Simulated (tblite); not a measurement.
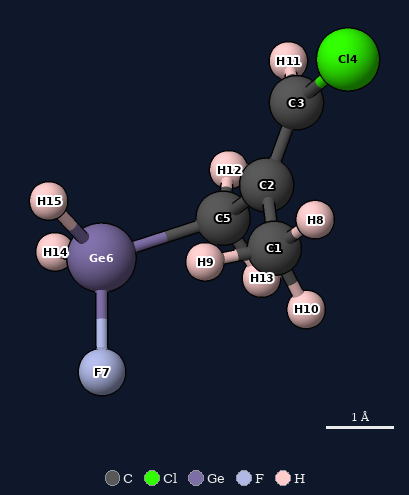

*The starting structure (ball-and-stick view, seen at a tilt; atoms are numbered from 1 in the order of the input). Sticks mark near contacts.*

# C$_{4}$H$_{8}$ClFGe: geometry relaxation (part 1 of 4)

The run: geometry relaxation of C$_{4}$H$_{8}$ClFGe. Method and program: GFN2-xTB geometry optimisation, gas phase (tblite 0.8.0).

It belongs to a series of runs on one base structure; here: H on Ge replaced by F.

## Output
```
step      E/eV     max force
  0    -649.30308    1.907
  1    -649.43847    0.767
  2    -649.50345    0.624
  3    -649.53950    0.547
  4    -649.57604    0.487
  5    -649.60494    0.429
  6    -649.61810    0.330
  7    -649.62484    0.211
  8    -649.62958    0.194
  9    -649.63371    0.188
 10    -649.63758    0.155
 11    -649.64055    0.131
 12    -649.64248    0.102
 13    -649.64349    0.065
 14    -649.64397    0.046
 15    -649.64427    0.046
 16    -649.64455    0.040
 17    -649.64480    0.046
 18    -649.64502    0.040
 19    -649.64523    0.036
 20    -649.64546    0.037
 21    -649.64567    0.042
 22    -649.64588    0.047
 23    -649.64610    0.048
 24    -649.64635    0.046
 25    -649.64659    0.039
 26    -649.64680    0.034
 27    -649.64695    0.044
 28    -649.64707    0.043
 29    -649.64716    0.032
 30    -649.64725    0.020
 31    -649.64732    0.021
 32    -649.64739    0.029
 33    -649.64748    0.033
 34    -649.64759    0.035
 35    -649.64770    0.030
 36    -649.64781    0.029
 37    -649.64794    0.033
 38    -649.64808    0.034
 39    -649.64819    0.026
 40    -649.64825    0.017
 41    -649.64830    0.020
 42    -649.64836    0.021
 43    -649.64843    0.021
 44    -649.64850    0.022
 45    -649.64856    0.019
 46    -649.64861    0.018
 47    -649.64864    0.016
 48    -649.64867    0.013
 49    -649.64869    0.013
 50    -649.64871    0.015
 51    -649.64874    0.018
 52    -649.64876    0.019
 53    -649.64879    0.016
 54    -649.64882    0.020
 55    -649.64886    0.023
 56    -649.64891    0.019
 57    -649.64896    0.018
 58    -649.64900    0.016
 59    -649.64905    0.016
 60    -649.64909    0.022
 61    -649.64915    0.029
 62    -649.64925    0.036
 63    -649.64936    0.030
 64    -649.64947    0.025
 65    -649.64954    0.030
 66    -649.64961    0.028
 67    -649.64971    0.037
 68    -649.64990    0.045
 69    -649.65008    0.051
 70    -649.65028    0.037
 71    -649.65041    0.025
 72    -649.65051    0.022
 73    -649.65057    0.022
 74    -649.65067    0.016
 75    -649.65071    0.016
 76    -649.65075    0.015
 77    -649.65078    0.021
 78    -649.65083    0.020
 79    -649.65088    0.013
 80    -649.65091    0.013
 81    -649.65092    0.012
 82    -649.65096    0.012
 83    -649.65100    0.016
 84    -649.65103    0.014
 85    -649.65105    0.013
 86    -649.65106    0.011
 87    -649.65107    0.010
```

## Trajectory as extended XYZ (Å, eV, eV/Å), 54 of the 88 frames kept, from step=0 to step=87
```
15
Properties=species:S:1:pos:R:3:forces:R:3 step=0 energy=-649.30308
C     1.1808   -1.1443   -0.0601   -0.4130   0.0540  -0.3820
C     0.7329    0.2887   -0.2141    0.9010  -0.8540   0.3640
C     1.5589    1.2813    0.0420    0.0110   0.8830  -0.0350
Cl    3.2122    1.0597    0.5455   -0.4680   0.3880  -0.1260
C    -0.6592    0.5317   -0.6299    0.0160   0.4150  -1.8610
Ge   -2.0040   -0.1926    0.5513   -0.9860   0.6250   0.6410
F    -2.3751   -1.8413    0.0435    0.0770   0.2470   0.2320
H     2.2742   -1.2198    0.1377   -1.0030  -0.0030  -0.1850
H     0.5969   -1.5671    0.7886    0.4220  -0.0900  -0.6250
H     0.9104   -1.6339   -1.0265    0.3010  -0.1040   0.9330
H     1.1615    2.2907   -0.0898    0.7590  -0.0620   0.2490
H    -0.8567    1.6160   -0.8491    0.2070  -0.8390   0.4180
H    -0.8085    0.0211   -1.6189    0.0430   0.2740   0.5520
H    -3.3145    0.6249    0.3215    0.2930  -0.5470   0.1210
H    -1.6142   -0.1071    2.0364   -0.1590  -0.3860  -0.2970
15
Properties=species:S:1:pos:R:3:forces:R:3 step=2 energy=-649.50345
C     1.1704   -1.1439   -0.0685   -0.0850   0.1970   0.0640
C     0.7565    0.2790   -0.2063   -0.5020  -0.1140  -0.3010
C     1.5561    1.2944    0.0401    0.2300   0.2640   0.0640
Cl    3.1968    1.0759    0.5418   -0.0840   0.3360   0.0190
C    -0.6507    0.5367   -0.6751    0.3030  -0.2810   0.4670
Ge   -2.0328   -0.1677    0.5682    0.1110   0.3580  -0.1170
F    -2.3725   -1.8306    0.0535    0.0270   0.3140   0.2700
H     2.2390   -1.2207    0.1310   -0.1840  -0.0770  -0.0460
H     0.6106   -1.5724    0.7669    0.0190  -0.2290  -0.1430
H     0.9194   -1.6417   -0.9979   -0.0040  -0.3770   0.0430
H     1.1875    2.2968   -0.0814    0.3950   0.3080   0.1210
H    -0.8492    1.5935   -0.8366    0.1310   0.0710   0.0500
H    -0.8082    0.0263   -1.6104   -0.0380  -0.2080  -0.4870
H    -3.3069    0.6049    0.3264   -0.1890  -0.2460   0.0780
H    -1.6204   -0.1224    2.0264   -0.1310  -0.3160  -0.0820
15
Properties=species:S:1:pos:R:3:forces:R:3 step=3 energy=-649.53950
C     1.1659   -1.1404   -0.0696   -0.0910   0.0870  -0.0010
C     0.7540    0.2759   -0.2099    0.0000   0.5280  -0.1430
C     1.5591    1.3017    0.0405   -0.2030  -0.3310  -0.0690
Cl    3.1904    1.0876    0.5411    0.0940   0.2640   0.0770
C    -0.6415    0.5322   -0.6791   -0.0670  -0.2550   0.4080
Ge   -2.0395   -0.1527    0.5709    0.3880   0.1290  -0.2170
F    -2.3712   -1.8210    0.0620    0.0110   0.3180   0.2630
H     2.2242   -1.2225    0.1279    0.1810  -0.0600   0.0280
H     0.6152   -1.5786    0.7572   -0.1420  -0.2530   0.0720
H     0.9221   -1.6517   -0.9882   -0.0740  -0.3800  -0.1460
H     1.2031    2.3053   -0.0765    0.2610   0.3630   0.0750
H    -0.8443    1.5882   -0.8318    0.1470   0.1300  -0.0060
H    -0.8090    0.0237   -1.6178   -0.0180  -0.1650  -0.3710
H    -3.3083    0.5937    0.3295   -0.3740  -0.1030   0.0380
H    -1.6250   -0.1335    2.0217   -0.1150  -0.2730  -0.0060
15
Properties=species:S:1:pos:R:3:forces:R:3 step=5 energy=-649.60494
C     1.1540   -1.1332   -0.0745    0.0930  -0.2470  -0.0450
C     0.7530    0.2873   -0.2213    0.0900  -0.0110  -0.0160
C     1.5559    1.3086    0.0381   -0.0500   0.0920  -0.0390
Cl    3.1856    1.1208    0.5443    0.1900   0.0740   0.1030
C    -0.6368    0.5172   -0.6800   -0.3060   0.1620  -0.2540
Ge   -2.0320   -0.1228    0.5667    0.1580  -0.1050  -0.0660
F    -2.3683   -1.7879    0.0906   -0.0060   0.1460   0.1600
H     2.2098   -1.2281    0.1246    0.2880   0.0040   0.0560
H     0.6146   -1.6013    0.7453   -0.1960  -0.0230   0.1220
H     0.9229   -1.6867   -0.9778   -0.0940  -0.0840  -0.1430
H     1.2443    2.3349   -0.0639    0.0450   0.0770   0.0050
H    -0.8274    1.5818   -0.8235    0.0840   0.0350  -0.0970
H    -0.8096    0.0147   -1.6407    0.0490   0.0510   0.1230
H    -3.3315    0.5697    0.3365   -0.2950  -0.0140   0.0160
H    -1.6388   -0.1671    2.0137   -0.0510  -0.1580   0.0750
15
Properties=species:S:1:pos:R:3:forces:R:3 step=7 energy=-649.62484
C     1.1546   -1.1416   -0.0773    0.0670  -0.0950   0.0000
C     0.7541    0.2892   -0.2274    0.0770  -0.1160   0.0090
C     1.5543    1.3151    0.0358    0.0420  -0.0120  -0.0120
Cl    3.1919    1.1369    0.5504    0.0290   0.0200   0.0490
C    -0.6440    0.5189   -0.6893    0.1070   0.1430  -0.1120
Ge   -2.0249   -0.1151    0.5630   -0.1670   0.0330   0.0770
F    -2.3676   -1.7698    0.1089   -0.0160  -0.0480   0.0690
H     2.2166   -1.2302    0.1257    0.0520  -0.0140   0.0130
H     0.6057   -1.6097    0.7454   -0.0480   0.0970  -0.0230
H     0.9188   -1.7032   -0.9805   -0.0200   0.0440  -0.0160
H     1.2611    2.3495   -0.0593   -0.0420  -0.0440  -0.0250
H    -0.8178    1.5833   -0.8265    0.0100   0.1160  -0.1550
H    -0.8081    0.0131   -1.6454   -0.0020   0.0380   0.0430
H    -3.3530    0.5590    0.3405   -0.0680  -0.0660   0.0440
H    -1.6464   -0.1875    2.0142   -0.0230  -0.0960   0.0410
15
Properties=species:S:1:pos:R:3:forces:R:3 step=8 energy=-649.62958
C     1.1571   -1.1467   -0.0779    0.0240   0.0230   0.0060
C     0.7563    0.2870   -0.2287    0.0510  -0.0430  -0.0070
C     1.5548    1.3158    0.0349    0.0650  -0.0650   0.0000
Cl    3.1949    1.1408    0.5533   -0.0310   0.0160   0.0280
C    -0.6436    0.5233   -0.6941    0.1660   0.0670   0.0430
Ge   -2.0268   -0.1133    0.5637   -0.1370   0.0890   0.0570
F    -2.3679   -1.7669    0.1150   -0.0200  -0.0860   0.0450
H     2.2211   -1.2310    0.1266   -0.0290  -0.0370  -0.0020
H     0.6016   -1.6090    0.7456    0.0050   0.0920  -0.0550
H     0.9170   -1.7057   -0.9825    0.0130   0.0460   0.0190
H     1.2633    2.3518   -0.0591   -0.0470  -0.0870  -0.0290
H    -0.8154    1.5874   -0.8318    0.0160   0.1170  -0.1540
H    -0.8076    0.0138   -1.6452   -0.0190   0.0150  -0.0260
H    -3.3604    0.5553    0.3424   -0.0370  -0.0690   0.0500
H    -1.6487   -0.1946    2.0159   -0.0230  -0.0780   0.0240
15
Properties=species:S:1:pos:R:3:forces:R:3 step=10 energy=-649.63758
C     1.1617   -1.1529   -0.0792   -0.0450   0.1480  -0.0110
C     0.7632    0.2826   -0.2314   -0.0130   0.0990  -0.0330
C     1.5596    1.3137    0.0333    0.0690  -0.0640   0.0150
Cl    3.1984    1.1485    0.5602   -0.0400  -0.0040   0.0180
C    -0.6361    0.5341   -0.6998    0.0420  -0.0320   0.1330
Ge   -2.0352   -0.1052    0.5672    0.0520   0.0680  -0.0210
F    -2.3696   -1.7663    0.1282   -0.0090  -0.0500   0.0190
H     2.2266   -1.2350    0.1279   -0.0930  -0.0630  -0.0110
H     0.5952   -1.6029    0.7429    0.0470   0.0430  -0.0440
H     0.9150   -1.7077   -0.9846    0.0510   0.0250   0.0350
H     1.2646    2.3496   -0.0605   -0.0420  -0.1150  -0.0310
H    -0.8091    1.5995   -0.8495    0.0700   0.0030  -0.0910
H    -0.8078    0.0162   -1.6454   -0.0140   0.0150  -0.0150
H    -3.3765    0.5452    0.3488   -0.0440  -0.0400   0.0440
H    -1.6542   -0.2115    2.0199   -0.0310  -0.0330  -0.0080
15
Properties=species:S:1:pos:R:3:forces:R:3 step=11 energy=-649.64055
C     1.1626   -1.1520   -0.0801   -0.0510   0.1190  -0.0210
C     0.7663    0.2826   -0.2331   -0.0300   0.1010  -0.0280
C     1.5634    1.3118    0.0330    0.0430  -0.0220   0.0120
Cl    3.1987    1.1517    0.5636    0.0020  -0.0190   0.0260
C    -0.6319    0.5384   -0.7001   -0.0460  -0.0310   0.0690
Ge   -2.0380   -0.1000    0.5685    0.1040   0.0100  -0.0380
F    -2.3706   -1.7674    0.1343    0.0030   0.0000   0.0130
H     2.2263   -1.2382    0.1282   -0.0750  -0.0510  -0.0060
H     0.5937   -1.5991    0.7405    0.0320   0.0210  -0.0140
H     0.9155   -1.7078   -0.9843    0.0470   0.0170   0.0150
H     1.2641    2.3456   -0.0618   -0.0370  -0.0780  -0.0300
H    -0.8047    1.6044   -0.8593    0.0850  -0.0540  -0.0460
H    -0.8082    0.0179   -1.6454   -0.0030   0.0200   0.0300
H    -3.3843    0.5397    0.3526   -0.0430  -0.0240   0.0380
H    -1.6574   -0.2195    2.0213   -0.0310  -0.0100  -0.0180
15
Properties=species:S:1:pos:R:3:forces:R:3 step=13 energy=-649.64349
C     1.1611   -1.1466   -0.0821   -0.0230  -0.0020  -0.0120
C     0.7678    0.2860   -0.2358   -0.0120   0.0120   0.0020
C     1.5688    1.3098    0.0333   -0.0090   0.0280  -0.0020
Cl    3.1997    1.1535    0.5682    0.0390  -0.0320   0.0300
C    -0.6300    0.5416   -0.6985   -0.0520   0.0010  -0.0310
Ge   -2.0370   -0.0951    0.5685    0.0340  -0.0410  -0.0130
F    -2.3711   -1.7680    0.1406    0.0220   0.0420   0.0010
H     2.2225   -1.2434    0.1282   -0.0220  -0.0040   0.0030
H     0.5936   -1.5942    0.7376   -0.0130   0.0120   0.0170
H     0.9182   -1.7067   -0.9835    0.0120   0.0170  -0.0260
H     1.2620    2.3389   -0.0646   -0.0170   0.0210  -0.0220
H    -0.7965    1.6064   -0.8704    0.0540  -0.0370  -0.0010
H    -0.8087    0.0203   -1.6434   -0.0010  -0.0070   0.0410
H    -3.3929    0.5330    0.3582    0.0060  -0.0230   0.0310
H    -1.6618   -0.2274    2.0217   -0.0180   0.0120  -0.0180
15
Properties=species:S:1:pos:R:3:forces:R:3 step=15 energy=-649.64427
C     1.1593   -1.1449   -0.0829   -0.0050  -0.0220   0.0030
C     0.7671    0.2877   -0.2363    0.0070  -0.0170   0.0120
C     1.5696    1.3104    0.0334   -0.0100   0.0130  -0.0030
Cl    3.2014    1.1518    0.5706   -0.0090  -0.0200   0.0120
C    -0.6316    0.5417   -0.6984    0.0240   0.0010  -0.0090
Ge   -2.0349   -0.0961    0.5677   -0.0230  -0.0020   0.0100
F    -2.3699   -1.7663    0.1414    0.0220   0.0090  -0.0110
H     2.2200   -1.2446    0.1283   -0.0070   0.0110   0.0050
H     0.5931   -1.5925    0.7378   -0.0250   0.0100   0.0040
H     0.9195   -1.7053   -0.9848   -0.0070   0.0160  -0.0250
H     1.2604    2.3385   -0.0665    0.0050   0.0320  -0.0120
H    -0.7920    1.6051   -0.8727    0.0140   0.0180  -0.0040
H    -0.8091    0.0199   -1.6414   -0.0100  -0.0330  -0.0040
H    -3.3937    0.5305    0.3611    0.0260  -0.0260   0.0270
H    -1.6636   -0.2278    2.0207   -0.0040   0.0110  -0.0040
15
Properties=species:S:1:pos:R:3:forces:R:3 step=16 energy=-649.64455
C     1.1586   -1.1451   -0.0832    0.0000  -0.0100   0.0070
C     0.7671    0.2880   -0.2361    0.0090  -0.0100   0.0080
C     1.5695    1.3111    0.0333   -0.0050   0.0010  -0.0010
Cl    3.2020    1.1506    0.5720   -0.0340  -0.0120   0.0030
C    -0.6318    0.5418   -0.6988    0.0390  -0.0020   0.0060
Ge   -2.0347   -0.0967    0.5676   -0.0170   0.0190   0.0110
F    -2.3688   -1.7652    0.1416    0.0190  -0.0110  -0.0170
H     2.2190   -1.2448    0.1285   -0.0020   0.0090   0.0060
H     0.5921   -1.5915    0.7381   -0.0250   0.0050  -0.0060
H     0.9197   -1.7044   -0.9861   -0.0120   0.0140  -0.0160
H     1.2599    2.3394   -0.0676    0.0170   0.0180  -0.0070
H    -0.7898    1.6051   -0.8738    0.0010   0.0250  -0.0060
H    -0.8095    0.0189   -1.6407   -0.0100  -0.0340  -0.0150
H    -3.3935    0.5287    0.3630    0.0180  -0.0210   0.0220
H    -1.6644   -0.2279    2.0202    0.0020   0.0090   0.0040
15
Properties=species:S:1:pos:R:3:forces:R:3 step=18 energy=-649.64502
C     1.1572   -1.1456   -0.0835    0.0030   0.0150   0.0050
C     0.7677    0.2881   -0.2357   -0.0020   0.0100  -0.0060
C     1.5695    1.3123    0.0331    0.0000  -0.0100   0.0010
Cl    3.2011    1.1482    0.5749   -0.0400   0.0010  -0.0010
C    -0.6302    0.5424   -0.6997    0.0110  -0.0010   0.0050
Ge   -2.0345   -0.0961    0.5680    0.0250   0.0250   0.0010
F    -2.3658   -1.7640    0.1413    0.0170  -0.0240  -0.0220
H     2.2172   -1.2450    0.1294    0.0050  -0.0020   0.0100
H     0.5887   -1.5895    0.7379   -0.0200  -0.0090  -0.0210
H     0.9195   -1.7020   -0.9890   -0.0130   0.0110   0.0090
H     1.2603    2.3414   -0.0699    0.0280  -0.0110   0.0000
H    -0.7853    1.6063   -0.8767   -0.0110   0.0030  -0.0080
H    -0.8106    0.0155   -1.6397    0.0010  -0.0140  -0.0010
H    -3.3932    0.5240    0.3680   -0.0160  -0.0010   0.0090
H    -1.6661   -0.2280    2.0199    0.0120   0.0080   0.0190
15
Properties=species:S:1:pos:R:3:forces:R:3 step=20 energy=-649.64546
C     1.1559   -1.1451   -0.0834    0.0000   0.0150  -0.0010
C     0.7682    0.2887   -0.2357   -0.0130   0.0100  -0.0140
C     1.5693    1.3130    0.0329   -0.0030  -0.0040  -0.0010
Cl    3.1975    1.1460    0.5776    0.0070   0.0040   0.0140
C    -0.6282    0.5429   -0.7008   -0.0330   0.0060  -0.0160
Ge   -2.0328   -0.0941    0.5685    0.0280  -0.0100  -0.0010
F    -2.3614   -1.7644    0.1392    0.0230   0.0020  -0.0140
H     2.2156   -1.2453    0.1310    0.0010  -0.0100   0.0120
H     0.5841   -1.5883    0.7361   -0.0100  -0.0140  -0.0230
H     0.9184   -1.6988   -0.9910   -0.0060   0.0060   0.0200
H     1.2630    2.3427   -0.0721    0.0180  -0.0120   0.0000
H    -0.7821    1.6073   -0.8798   -0.0160  -0.0210  -0.0120
H    -0.8115    0.0112   -1.6386    0.0110   0.0100   0.0180
H    -3.3939    0.5195    0.3732   -0.0270   0.0110  -0.0010
H    -1.6666   -0.2274    2.0209    0.0190   0.0060   0.0200
```

The GFN2-xTB geometry optimisation behind this (15 atoms in its input) took 0.99 s (wall time) on one thread of Arm Neoverse N1, with a peak memory of 0.18 GiB. The host was shared with other jobs, which can slow a run.
